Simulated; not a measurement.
# From contact to tunnelling in a linear Hf chain, part 5 of 5

Wanted: the passage from contact to tunnelling in a linear Hf chain.

DFT PBE, plane waves, PAW; relaxation of a chain's period (the session's first sound run).

So far, conductance of the junction (G₀): step 4 (transmission between the leads, stretch of the bond -0.2 Å) 4.10; step 9 (stretch of the bond 1.8 Å) 0.741; step 11 (stretch of the bond 2.5 Å) 0.347; step 12 (stretch of the bond 3.3 Å) 0.106; step 13 (stretch of the bond 4.2 Å) 0.0240.

## Step 16: A varied input

This step: DFT PBE, plane waves, PAW; transmission of a junction in a chain; changed: output.transmission.e_range = [-5, 2], output.transmission.de = 0.02.

The atoms of the transmission run (1.2 Å) are kept and the input is varied, to see whether the result depends on it.

Contents of input.yaml:

```yaml
crystal:
  lattice:
    - [7.5, 0.0, 0.0]
    - [0.0, 7.5, 0.0]
    - [0.0, 0.0, 32.4029102285]
  atoms:
    - { symbol: Hf, position: [0.5, 0.5, 0.0], spin: 0.17 }
    - { symbol: Hf, position: [0.5, 0.5, 0.080247191], spin: 0.17 }
    - { symbol: Hf, position: [0.5, 0.5, 0.160494382], spin: 0.17 }
    - { symbol: Hf, position: [0.5, 0.5, 0.240741572], spin: 0.17 }
    - { symbol: Hf, position: [0.5, 0.5, 0.320988763], spin: 0.17 }
    - { symbol: Hf, position: [0.5, 0.5, 0.401235954], spin: 0.17 }
    - { symbol: Hf, position: [0.5, 0.5, 0.518516855], spin: 0.17 }
    - { symbol: Hf, position: [0.5, 0.5, 0.598764046], spin: 0.17 }
    - { symbol: Hf, position: [0.5, 0.5, 0.679011237], spin: 0.17 }
    - { symbol: Hf, position: [0.5, 0.5, 0.759258428], spin: 0.17 }
    - { symbol: Hf, position: [0.5, 0.5, 0.839505618], spin: 0.17 }
    - { symbol: Hf, position: [0.5, 0.5, 0.919752809], spin: 0.17 }
magnetization:
  spin_polarized: true
kpoints:
  mp_grid: { grid: [1, 1, 4] }
scf:
  occupations: { method: fermi_dirac, width: 0.05 }
hamiltonian:
  xc: pbe
output:
  transmission:
    e_range: [-5, 2]
    de: 0.02
    kmesh: [1, 1]
    reduced_basis: true
    leads: [[11, 0]]
  dos: { projected: true, e_range: [-4, 3] }
  write_potential: true
  write_density: true
  volumetric_format: npy
```

On the command line:

```bash
$ dft run input.yaml --threads 4 --pin off --max-ram 8192MiB --backend cpu --events-out ev --progress --plain --runs-dir out
```

Numbers of over 12 decimals in the logs are rounded to 6 here.

Log:

```text
[...]
Crystal: 12 atoms, lattice volume = 1822.664 Å³
Basis set: ecut = 420 eV, 35637 PW (Γ)
Bands: 189, of which v1, the nominal top of the filled ones, is band 156 counted from 1 (155 counted from 0)
Symmetry: 16 space group operations
[...]
k-points: 3 of 4
[...]
Starting moments: Σ|m| = 2.04 μB on 12 of 12 sites
[...]
SCF iter   1: F=—  HF=-188603.837214 eV  |F-HF|=—  |Δ(HF+E_count)|=         —  Δρ=1.52e-2 (↑1.50e-2 ↓1.52e-2)  dr2=3.33e1  dr2_m=2.18e-2  M=0.729 μB ∫|m|=0.733 μB  β_m=0.30  ethr=3.10e-3  ⟨swp⟩=6.7  Hψ=4017  notcnv=0
[...]
SCF iter  23: F=-188605.350421 eV  HF=-188605.350421 eV  |F-HF|=4.66e-10  |Δ(HF+E_count)|=   1.16e-9  Δρ=2.08e-7 (↑1.90e-7 ↓2.08e-7)  dr2=1.03e-9  dr2_m=5.33e-10  M=4.438 μB ∫|m|=6.797 μB  ethr=1.82e-11  ⟨swp⟩=3.0  Hψ=2718  notcnv=0
SCF 1 converged in 23 iterations: F = -188605.350421 eV  dr2 = 1.03e-9
[...]
transmission: 82 of 492 steps passed
transmission: 123 of 492 steps passed
[...]
transmission: 492 of 492 steps passed
[...]
SCF converged after 23 iterations
Magnetization: 4.4382 μB (158.2191 up, 153.7809 down)
Absolute magnetization: 6.8453 μB (∫|ρ↑−ρ↓|, with the PAW one-centre terms)
[...]
Per-site moments (μB) at R_I (Å): [(0.020759, 1.072600), (0.156276, 1.072600), (0.038674, 1.072600), (0.125653, 1.072600), (0.073093, 1.072600), (0.492215, 1.072600), (0.492215, 1.072600), (0.073093, 1.072600), (0.125653, 1.072600), (0.038674, 1.072600), (0.156276, 1.072600), (0.020759, 1.072600)]
Free energy (F): -188605.350421 eV
[...]
Internal energy: -188605.152341 eV  (E = F + TS)
E sigma→0 (E₀):  -188605.251381 eV
Entropy (-TS):   -0.198080 eV (-16.507 meV/atom)
Fermi energy:    0.204883 eV
[...]
--- Band table (eV; the first three rows and the last of 6) ---
  k-point 0 ↑: bands = [... 152 lower, -0.3212, -0.1965, 0.0784, 0.0784, 0.1330, 0.1511, 0.2212, 0.2622, ... 29 higher]
  k-point 1 ↑: bands = [... 152 lower, -0.2669, -0.0776, 0.0402, 0.0402, 0.0895, 0.1560, 0.2006, 0.2897, ... 29 higher]
  k-point 2 ↑: bands = [... 152 lower, -0.2107, -0.0994, -0.0066, -0.0066, 0.1654, 0.1709, 0.1822, 0.3179, ... 29 higher]
  k-point 2 ↓: bands = [... 152 lower, -0.0065, 0.2083, 0.3671, 0.4040, 0.4293, 0.4293, 0.4510, 0.4638, ... 29 higher]
--- Transmission ---
  basis      : 497 plane waves across, 41 finite elements along
  points     : 1, standing for a mesh of 1 x 1
[...]
filled         : 46.1 meV under the level at which it is neutral
    channels       : 4.000000e0 up, 4.000000e0 down
[...]
junction   : crystal 0 to crystal 0, -0.60 to 29.20 Å
    transmission   : 1.105785e0 up, 1.134293e0 down
[...]
conductance    : 1.5847e14 S/m² at 300 K (1.5839e14 on every other energy)
[...]
resistance     : 4.5692e-3 Ω µm² beyond half of each lead's own
```

Elapsed: 6 min, on 4 threads of Arm Neoverse V2, shared host; peak memory 5.9 GiB; 23 min of CPU time.

This step gave:

| Item | Value |
| --- | --- |
| energy at zero smearing | -188605.2514 eV |
| total moment | 4.438 μB |
| absolute moment | 6.845 μB |
| transmission at the energy nearest the Fermi level, spin up | 1.106 |
| transmission at the energy nearest the Fermi level, spin down | 1.134 |
| step of the lead's Hamiltonian | 163.2 meV |
| conductance of the lead as this run defines it | 4.178 G₀ |
| conductance of the junction | 1.150 G₀ |

Table of transmission by energy, zero at the Fermi level:

```tsv
energy (eV)	spin up	spin down
-5.000	0	0
-4.500	0	0
-4.000	0	3.0e-7
-3.500	0.458	0.142
-3.000	0.670	0.252
-2.500	0.928	0.743
-2.000	0.639	0.684
-1.500	0.402	0.933
-1.000	1.35	0.903
-0.500	2.02	0.807
0.000	1.11	1.13
0.100	2.06	1.23
0.280	2.31	1.79
0.500	1.58	2.94
0.660	1.89	2.30
1.000	1.32	2.13
1.080	1.70	3.38
1.500	0.930	1.18
2.000	1.02	1.12
```

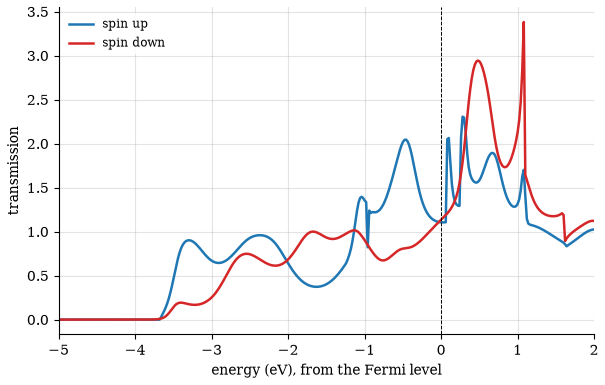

Transmission, plotted against energy.

Site moment by atom:

```tsv
atom	site moment (μB)
Hf1	0.021
Hf2	0.156
Hf3	0.039
Hf4	0.126
Hf5	0.073
Hf6	0.492
Hf7	0.492
Hf8	0.073
Hf9	0.126
Hf10	0.039
Hf11	0.156
Hf12	0.021
```

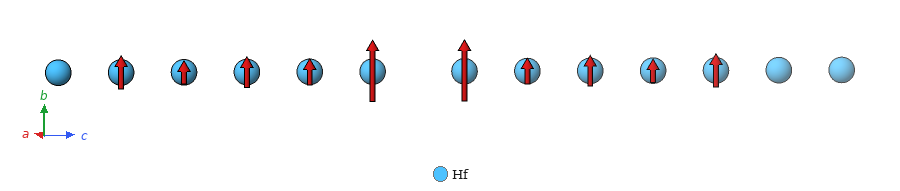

Site moment as arrows, the longest 0.492 μB. Up and down stand for the sign. Arrows give size and sign along the axis of quantisation, drawn up and down the page. Each arrow also spans its atom, so small moments look longer than they are. Some periodic images of atoms are drawn too.

It took 6 min against 4.4 min for the run it varies, and the conductance is 1.15 G₀ against 1.15 G₀.

The two runs compared:

```tsv
quantity	this run	the run it varies	difference
transmission at the energy nearest the Fermi level, spin up	1.1058	1.1062	-3.9e-4
transmission at the energy nearest the Fermi level, spin down	1.1343	1.1300	0.00425
conductance of the junction (G₀)	1.1505	1.1508	-2.9e-4
```

## Step 17: A repeat with changed settings

This step: DFT PBE, plane waves, PAW; transmission of a junction in a chain; changed: scf.mixing = {"algorithm": "anderson", "beta": 0.005, "ndim": 1}, scf.max_iter = 60.

The input of the transmission run (1.2 Å) is made doubtful on purpose.

input.yaml: that of step 16 with these lines changed.

```diff
@@ -24,2 +24,4 @@
   occupations: { method: fermi_dirac, width: 0.05 }
+  mixing: { algorithm: anderson, beta: 0.005, ndim: 1 }
+  max_iter: 60
 hamiltonian:
@@ -28,4 +30,4 @@
   transmission:
-    e_range: [-5, 2]
-    de: 0.02
+    e_range: [-2, 2]
+    de: 0.035
     kmesh: [1, 1]
```

Log:

```text
Engine: dft, aarch64-unknown-linux-gnu
Pseudopotentials: kind: paw
Pseudopotential: Hf, paw, valence charge 26, recommended cutoff 420 eV (normal), Hf.paw
Functional definition: PBE
  parameter kappa = 0.804
  parameter beta = 0.066725
  exchange = pbe_x(kappa = kappa, mu = beta*pi^2/3)
  correlation = pbe_c(beta = beta)
Crystal: 12 atoms, lattice volume = 1822.664 Å³
Basis set: ecut = 420 eV, 35637 PW (Γ)
Bands: 189, of which v1, the nominal top of the filled ones, is band 156 counted from 1 (155 counted from 0)
Symmetry: 16 space group operations
Space group: P4/mmm (ITA 123), of the structure as read, at distance tolerance 1.2e-4 Å
Magnetic group: BNS 123.339 (UNI 999), of the structure as read, at distance tolerance 1.2e-4 Å
k-points: 3 of 4
Non-local potential: Hf, projectors of the file, l = 0: 3, l = 1: 2, l = 2: 2, l = 3: 3
PAW form: soft (Blöchl's): semilocal exchange-correlation on the pseudo side does not see the compensation charge
PAW one-centre angular grid: Hf, 590 points (default); XC on 64 Gauss nodes
Initial density: superposition of atomic densities (neutral atoms: chi_scale 0, normalization atom)
Starting moments: Σ|m| = 2.04 μB on 12 of 12 sites
Initial wavefunctions: pseudopotential atomic-orbital guess
Functional: x = pbe(κ = 0.804, μ = 0.219515), c = pbe(β = 0.066725)
SCF iter   1: F=—  HF=-188603.837214 eV  |F-HF|=—  |Δ(HF+E_count)|=         —  Δρ=1.52e-2 (↑1.50e-2 ↓1.52e-2)  dr2=3.33e1  dr2_m=2.18e-2  M=0.729 μB ∫|m|=0.733 μB  β_m=0.01  ethr=3.10e-3  ⟨swp⟩=6.7  Hψ=4017  notcnv=0
Mixer restart at iter 1: flushing history
preconditioner: auto → LDOS  [metal: Δε(μ)=0.035 eV  Ē_g=11.418 eV  σ=0.050 eV  W_gap=0.17  n_scr=280 (ndim 1)  ℏωp=12.8 eV  f_vac=0.640  D(μ)=22.71/eV (n_scr^D=102)  β=0.005 kept]
spin=Collinear: LDOS preconditioning applied to the charge; magnetization (m = ρ↑ − ρ↓) channel mixes plain (no charge-response kernel on spin).
SCF iter   2: F=—  HF=-188603.834394 eV  |F-HF|=—  |Δ(HF+E_count)|=   2.82e-3  Δρ=1.51e-2 (↑1.49e-2 ↓1.51e-2)  dr2=3.31e1  dr2_m=2.15e-2  M=0.727 μB ∫|m|=0.732 μB  β_m=0.01  ethr=3.10e-3  ⟨swp⟩=1.0  Hψ=1308  notcnv=0
SCF iter   3: F=—  HF=-188603.834026 eV  |F-HF|=—  |Δ(HF+E_count)|=   3.69e-4  Δρ=1.50e-2 (↑1.48e-2 ↓1.50e-2)  dr2=3.27e1  dr2_m=2.12e-2  M=0.726 μB ∫|m|=0.731 μB  β_m=0.01  ethr=3.10e-3  ⟨swp⟩=1.0  Hψ=1134  notcnv=0
SCF iter   4: F=—  HF=-188603.830066 eV  |F-HF|=—  |Δ(HF+E_count)|=   3.96e-3  Δρ=1.49e-2 (↑1.47e-2 ↓1.49e-2)  dr2=3.23e1  dr2_m=2.09e-2  M=0.725 μB ∫|m|=0.729 μB  β_m=0.01  ethr=3.10e-3  ⟨swp⟩=1.0  Hψ=1134  notcnv=0
SCF iter   5: F=—  HF=-188603.825161 eV  |F-HF|=—  |Δ(HF+E_count)|=   4.90e-3  Δρ=1.49e-2 (↑1.46e-2 ↓1.49e-2)  dr2=3.19e1  dr2_m=2.06e-2  M=0.724 μB ∫|m|=0.729 μB  β_m=0.01  ethr=3.10e-3  ⟨swp⟩=1.0  Hψ=1134  notcnv=0
SCF iter   6: F=—  HF=-188603.820075 eV  |F-HF|=—  |Δ(HF+E_count)|=   5.09e-3  Δρ=1.48e-2 (↑1.45e-2 ↓1.48e-2)  dr2=3.15e1  dr2_m=2.03e-2  M=0.723 μB ∫|m|=0.728 μB  β_m=0.01  ethr=3.10e-3  ⟨swp⟩=1.0  Hψ=1134  notcnv=0
SCF iter   7: F=—  HF=-188603.815108 eV  |F-HF|=—  |Δ(HF+E_count)|=   4.97e-3  Δρ=1.47e-2 (↑1.45e-2 ↓1.47e-2)  dr2=3.12e1  dr2_m=2.00e-2  M=0.722 μB ∫|m|=0.727 μB  β_m=0.01  ethr=3.10e-3  ⟨swp⟩=1.0  Hψ=1134  notcnv=0
SCF iter   8: F=—  HF=-188603.810373 eV  |F-HF|=—  |Δ(HF+E_count)|=   4.73e-3  Δρ=1.46e-2 (↑1.44e-2 ↓1.46e-2)  dr2=3.08e1  dr2_m=1.98e-2  M=0.721 μB ∫|m|=0.726 μB  β_m=0.01  ethr=3.10e-3  ⟨swp⟩=1.0  Hψ=1134  notcnv=0
SCF iter   9: F=—  HF=-188603.805927 eV  |F-HF|=—  |Δ(HF+E_count)|=   4.45e-3  Δρ=1.45e-2 (↑1.43e-2 ↓1.45e-2)  dr2=3.04e1  dr2_m=1.95e-2  M=0.721 μB ∫|m|=0.726 μB  β_m=0.01  ethr=3.10e-3  ⟨swp⟩=1.0  Hψ=1134  notcnv=0
[...]
SCF iter  57: F=—  HF=-188603.848142 eV  |F-HF|=—  |Δ(HF+E_count)|=   4.30e-3  Δρ=1.08e-2 (↑1.07e-2 ↓1.08e-2)  dr2=1.72e1  dr2_m=8.99e-3  M=0.711 μB ∫|m|=0.724 μB  β_m=0.01  ethr=3.10e-3  ⟨swp⟩=1.0  Hψ=1134  notcnv=0
SCF iter  58: F=—  HF=-188603.854554 eV  |F-HF|=—  |Δ(HF+E_count)|=   6.41e-3  Δρ=1.08e-2 (↑1.06e-2 ↓1.08e-2)  dr2=1.70e1  dr2_m=8.83e-3  M=0.711 μB ∫|m|=0.725 μB  β_m=0.01  ethr=3.10e-3  ⟨swp⟩=4.7  Hψ=6249  notcnv=0
SCF iter  59: F=—  HF=-188603.858999 eV  |F-HF|=—  |Δ(HF+E_count)|=   4.44e-3  Δρ=1.07e-2 (↑1.05e-2 ↓1.07e-2)  dr2=1.68e1  dr2_m=8.68e-3  M=0.712 μB ∫|m|=0.725 μB  β_m=0.01  ethr=3.10e-3  ⟨swp⟩=3.8  Hψ=5718  notcnv=0
SCF iter  60: F=—  HF=-188603.863548 eV  |F-HF|=—  |Δ(HF+E_count)|=   4.55e-3  Δρ=1.06e-2 (↑1.05e-2 ↓1.06e-2)  dr2=1.66e1  dr2_m=8.53e-3  M=0.712 μB ∫|m|=0.726 μB  β_m=0.01  ethr=3.10e-3  ⟨swp⟩=4.0  Hψ=5682  notcnv=0
Error: did not converge after 60 iterations: dr2 = 1.66e1 (threshold 1.00e-7), under the density mixer `anderson`; raise `scf.max_iter`, which need not help a stalled SCF, or adjust the mixing (`scf.mixing`) or, under a smearing, its width (`scf.occupations.width`, in either direction: another width is another result); this SCF holds its density and magnetisation to the symmetry operations that it keeps, and cannot e [...]
```

The job ended after 3.9 min (4 threads; peak memory 5 GiB).

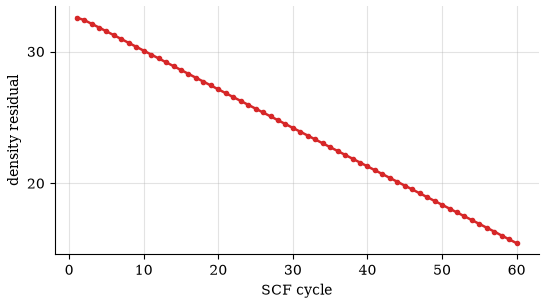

Residual by cycle in this run.

No converged result was reached; the numbers in the log don't describe the system.

After 60 cycles the residual stands at 17, against 23 at cycle 31 and a least value of 17. The cap of 60 cycles in the input ended the loop.

The program's message: “Error: did not converge after 60 iterations: dr2 = 1.66e1 (threshold 1.00e-7), under the density mixer `anderson`; raise `scf.max_iter`, which need not help a stalled SCF, or adjust the mixing (`scf.m …”

The fault put into the input: mixing far too weak (scf.mixing).

## Step 18: Results

| Property | Result |
| --- | --- |
| conductance, bond stretched by -0.2 Å | 4.10 G₀ |
| conductance, bond stretched by 0.3 Å | 3.87 G₀ |
| conductance, bond stretched by 0.7 Å | 2.02 G₀ |
| conductance, bond stretched by 1.2 Å | 1.15 G₀ |
| conductance, bond stretched by 1.8 Å | 0.741 G₀ |
| conductance, bond stretched by 2.5 Å | 0.347 G₀ |
| conductance, bond stretched by 3.3 Å | 0.106 G₀ |
| conductance, bond stretched by 4.2 Å | 0.0240 G₀ |
| mean slope of −ln G over the 4 widest gaps | 1.44 per Å, one decade in 1.60 Å |

The conductance falls from 4.10 G₀ to 0.0240 G₀ as the bond goes from -0.2 to 4.2 Å of stretch. The fit over the 4 widest gaps begins near contact or bends, so its slope of 1.44 per Å is a mean and no vacuum decay constant. The other bonds were kept at the relaxed length, so the jump to contact of a real chain is absent. Transport is coherent and elastic here: the atoms are frozen, so scattering by vibrations plays no part. Spin-orbit coupling is left out, which matters for the bands of heavy atoms. No search over magnetic orders was made; another may lie lower. In 8 runs the program finds the step of the lead's Hamiltonian too large, so longer leads may change the transmission. One term of the program's error estimate for a conductance, of a junction or of the perfect wire, reaches 78 % in this session. For the perfect chain only parallel moments were started; its antiparallel and spiral orders were not tested. The lead's cell of one atom keeps the chain straight and evenly spaced; a zigzag or dimerised form may lie lower.

[Logs are printed without paths, hosts, clocks, repeated set-up lines and the standing remarks that a program may print on its own settings, such as how far it seeks lower states.]

[Hosts, paths, dates, database ids (printed as entryN), source tags and the programs' standing remarks are cut or masked in the printed files.]
